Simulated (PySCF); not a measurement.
**Frequency calculation of HF**

- system: HF
- method: RKS PBE0-D4/def2-TZVP, density fitting (PySCF 2.14.0)

The geometry comes from this level: PBE0-D4/def2-TZVP.

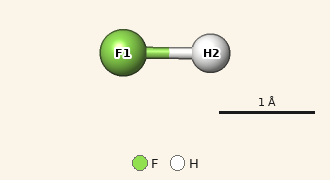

Figure 1. The input geometry (ball-and-stick view, seen on its broad side; atoms are numbered from 1 in the order of the input). Bond lengths as drawn: F–H 0.92 Å.

### Key numbers

- outcome: converged
- total energy: −2731.8039 eV
- hardware: 4 threads of Intel Xeon, 31 GiB of memory available, shared host
- wall time: 1.8 s (CPU time 4.8 s)
- peak memory: 0.42 GiB

### The input
```python
import json, numpy as np
from pyscf import gto, scf, dft, mp, cc
EV, BOHR = 27.211386245988, 0.529177210903
mol = gto.M(atom="""
F 0.828011 -1.738923 1.210332
H 0.674016 -1.708536 0.303755
""", basis="def2-tzvp", charge=0, spin=0, max_memory=7225, verbose=0)
def mean_field(mol, dm=None):
    mf = dft.RKS(mol, xc="pbe0").density_fit()
    mf.conv_tol = 1e-9; mf.grids.level = 4
    mf.kernel(dm0=dm)
    if not mf.converged: mf = mf.newton().run(mf.mo_coeff, mf.mo_occ)
    assert mf.converged
    return mf
def d4(mol):
    from pyscf.dispersion.dftd4 import DFTD4Dispersion
    real = gto.M(atom=[(mol.atom_pure_symbol(i), mol.atom_coord(i)) for i in range(2)], unit='B', charge=mol.charge, spin=None, basis='def2-svp', verbose=0)
    r = DFTD4Dispersion(real, xc="pbe0", atm=True).get_dispersion(grad=True); return r["energy"], r["gradient"]
def energy_and_gradient(mol, dm=None):
    mf = mean_field(mol, dm); e, g = d4(mol)
    return mf, (mf.e_tot + e) * EV, (mf.nuc_grad_method().kernel()[:2] + g) * EV / BOHR
out = {}
from pyscf.hessian import thermo
mf = mean_field(mol); n = mol.natm; h = mf.Hessian().kernel(); x0 = mol.atom_coords()
for i in range(n):
    for a in range(3):
        g = []
        for s in (1, -1):
            x = x0.copy(); x[i, a] += s * 0.005; g.append(d4(mol.set_geom_(x, unit='B', inplace=False))[1])
        h[i, :, a, :] += (g[0] - g[1]) / 0.01
for i in range(n): h[i, i] -= h[i].sum(0)  # translational sum rule: the analytic Hessian lacks the grid's response
w = thermo.harmonic_analysis(mol, h, imaginary_freq=False)['freq_wavenumber']; r = w[w > 0] * 1.239842e-4; T = [298.15, 498.15, 698.15, 898.15]
print("Vibrations: " + " ".join(f"{a:.2f}" for a in w) + f" cm⁻¹, zero-point energy {r.sum() / 2:.6f} eV")
A = [r.sum() / 2 + 8.617333e-5 * t * np.log(1 - np.exp(-r / 8.617333e-5 / t)).sum() for t in T]
out.update(energy=(mf.e_tot + d4(mol)[0]) * EV, converged=True, hessian=(h.transpose(0, 2, 1, 3).reshape(3 * n, -1) * EV / BOHR**2).round(5).tolist(), temperatures=T, free_energy=A)
out['s2'] = mf.spin_square()[0]; out['nelec'] = mol.nelec
print(f"Total energy {out['energy']:.6f} eV, <S^2> {out['s2']:.4f}")
json.dump(out, open("out.json", "w"), default=float)
```

Run as:
```bash
OMP_NUM_THREADS=4 python run.py
```

### Output
```
Vibrations: 4151.64 cm⁻¹, zero-point energy 0.257369 eV
Total energy -2731.803863 eV, <S^2> 0.0000
```
